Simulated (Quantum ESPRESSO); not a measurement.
# Band gap under strain: puckered PAs monolayer

Runs of a puckered PAs monolayer, by PBE in Quantum ESPRESSO; each point is a run of its own.

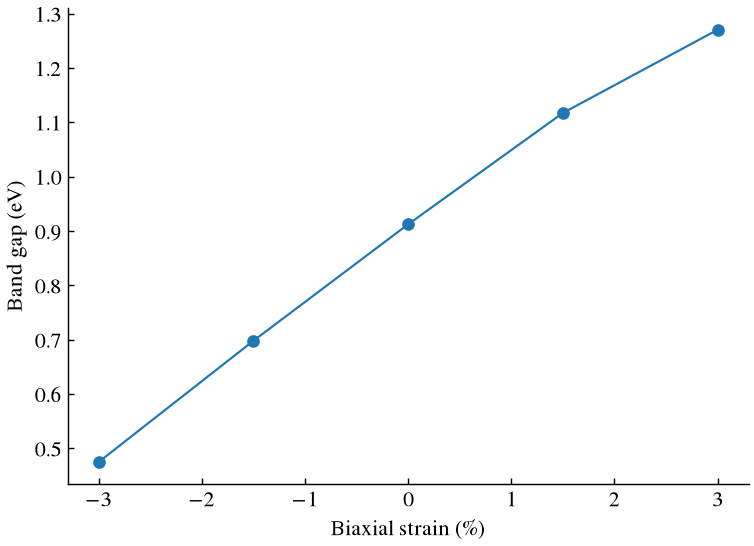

The gap is 0.91 eV in the starting cell, from which the strain counts, 0.47 eV at −3 % and 1.27 eV at +3 %. The gaps are taken between the mesh's k-points, so a finer mesh can make them a little smaller.

| Biaxial strain (%) | Band gap (eV) |
| --- | --- |
| −3 | 0.475 |
| −1.5 | 0.698 |
| 0 | 0.912 |
| 1.5 | 1.12 |
| 3 | 1.27 |

Values given without a source come from calculations.

Measured cost: 9.6 min on 4 MPI ranks of Arm Neoverse N1, shared host (Quantum ESPRESSO, whole script of 5 runs, PBE, AsP, k-mesh 8×12×1, cutoff 40 Ry).

[This study's Quantum ESPRESSO runs used version 7.5.]
